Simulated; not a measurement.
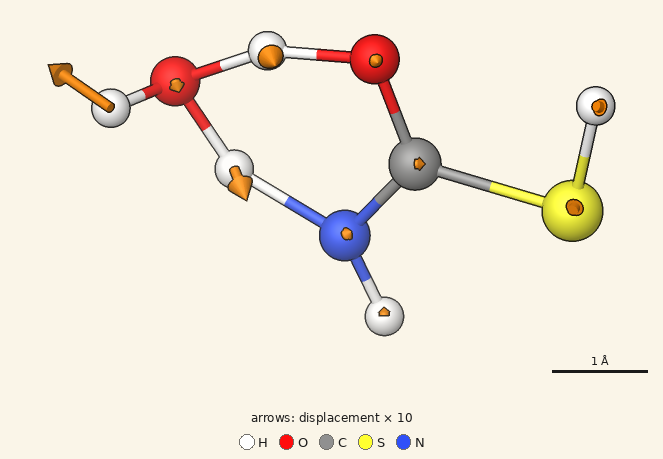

This is a saddle-point search of CH₅NO₂S. The starting structure is drawn; orange arrows show the displacements, magnified 10 times. The two geometries are superimposed by the best rigid fit.

A ball-and-stick model, seen at a tilt.

The reaction that was planned forms N5–H6, H1–O7 and breaks H1–O2, H6–O7 (atoms numbered from 1 in input order).

The calculation used RKS PBE0-D4/def2-TZVP.

Which element moves most?

Answer. Hydrogen: up to 0.10 Å, against 0.02 Å for sulfur.

What happened in the run?

Answer. An H atom moves most after the best rigid fit: 0.10 Å. By element the largest moves are H 0.10 Å, S 0.02 Å, O 0.02 Å, C 0.01 Å, N 0.01 Å. Among the contacts that change: H–N 1.362 → 1.336 Å, H–O 1.146 → 1.165 Å, H–O 1.204 → 1.221 Å, H–O 1.222 → 1.207 Å. Bond angles that change, for instance: H–O–H 107.6° → 111.6°, H–O–H 107.1° → 110.8°. The search converged after 14 steps with a largest force component of 0.00053 eV/Å and a curvature of −9.79 eV/Å² along the mode that it followed.

Timing: the run behind this (10 atoms in its input) took 2.1 min of wall time on 4 threads (processor not recorded). The program was a development build.
